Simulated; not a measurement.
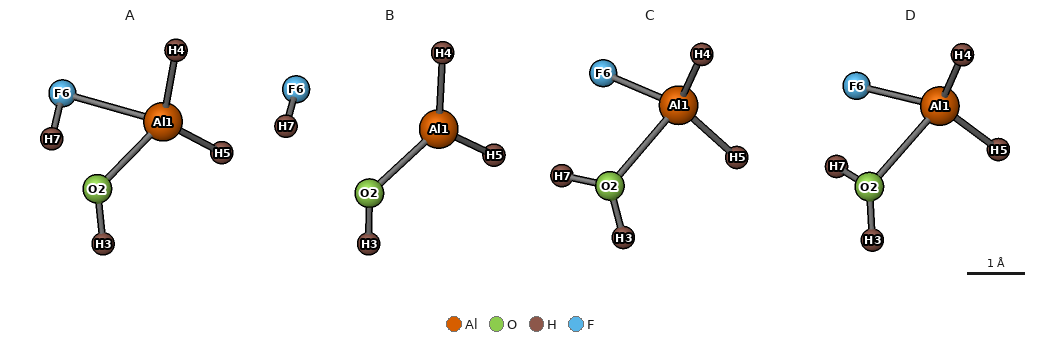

4 geometries from one relaxation of AlH₄OF, in shuffled order. The picture is a ball-and-stick view, seen at a tilt.

The run was meant to prepare an end point of a later path (reaction) calculation, from a guessed geometry; whether the relaxed structure still is that end point isn't judged here.

These are results of an electronic-structure code, RKS PBE0-D4/def2-SVPD, not measurements. (no spin polarisation; force threshold 0.03 eV/Å; at most 50 steps)

### Put them in the order of the run, from the start to the converged end.

B, A, D, C. They are steps 0, 3, 10, 16, at +27.0 kcal/mol, +20.6 kcal/mol, +3.48 kcal/mol relative to the last. The atom that moves furthest after the best rigid fit is H7 (1.06 Å). Largest moves by element: H 1.06 Å, F 0.88 Å, Al 0.66 Å, O 0.40 Å. Among the contacts that change: F6–H7 0.927 → 2.316 Å, O2–H7 2.202 → 0.969 Å, Al1–F6 2.884 → 1.714 Å, Al1–O2 1.765 → 2.023 Å. New bonds form, among them: Al1–F6 (2.88 → 1.71 Å), O2–H7 (2.20 → 0.97 Å). Bonds break, among them: F6–H7 (0.93 → 2.32 Å). Bond angles that change, for instance: O2–Al1–H5 118.1° → 99.4°, O2–Al1–H4 115.0° → 105.5°, Al1–O2–H3 120.3° → 116.6°. The energy falls by 27.0 kcal/mol in 14 accepted moves (16 points after the start). The largest force component goes from 0.53 to 0.011 eV/Å. The line search rejected the trial steps at points 7, 14 of the run, counted from 0.

Limits of the set-up: the start holds two separate molecules, 2.2 Å apart at their closest, whose relative position is a soft coordinate.

Run time: the PBE0-D4/def2-SVPD relaxation behind this (7 atoms in its input) took 33 s of wall time on 2 threads of Arm Neoverse V1, with a peak memory of 0.17 GiB. Command: `dft run input.yaml --threads 2 --pin off --max-ram 3072MiB --backend cpu --events-out ev --progress --plain --runs-dir out`. The host was shared with other jobs. The program was a development build.
